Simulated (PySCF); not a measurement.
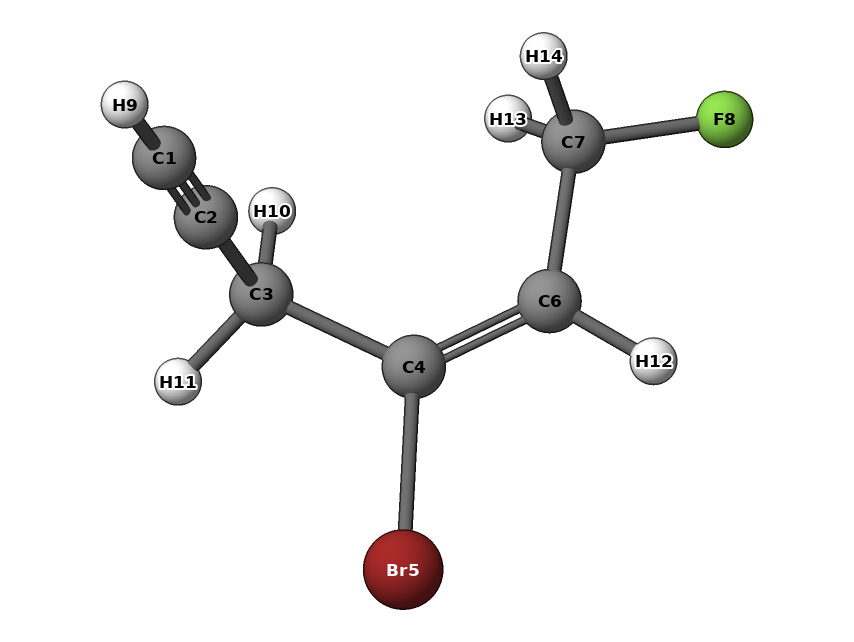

The questions are on Hirshfeld charges. The geometry was computed by an optimisation with GFN2-xTB. No frequency run is at hand to confirm it as a minimum. Method: PBE0/pcSseg-1, gas phase (PySCF 2.14.0).

List the Hirshfeld charges.

| atom | value (e) |
| --- | --- |
| C1 | −0.11 |
| C2 | −0.05 |
| C3 | −0.06 |
| C4 | 0.01 |
| Br5 | −0.02 |
| C6 | −0.06 |
| C7 | 0.03 |
| F8 | −0.12 |
| H9 | 0.09 |
| H10 | 0.06 |
| H11 | 0.06 |
| H12 | 0.05 |
| H13 | 0.05 |
| H14 | 0.05 |

The geometry is semi-empirical. Around Br such bond lengths and angles can be off by a tenth of an ångström or more and by several degrees, and values that hang on the shape move with them.

The PBE0/pcSseg-1 NMR shielding run behind this (14 atoms in its input) took 29 s of wall time on one thread of Arm Neoverse V2, with a peak memory of 0.78 GiB. The host was shared, so the time is rough.
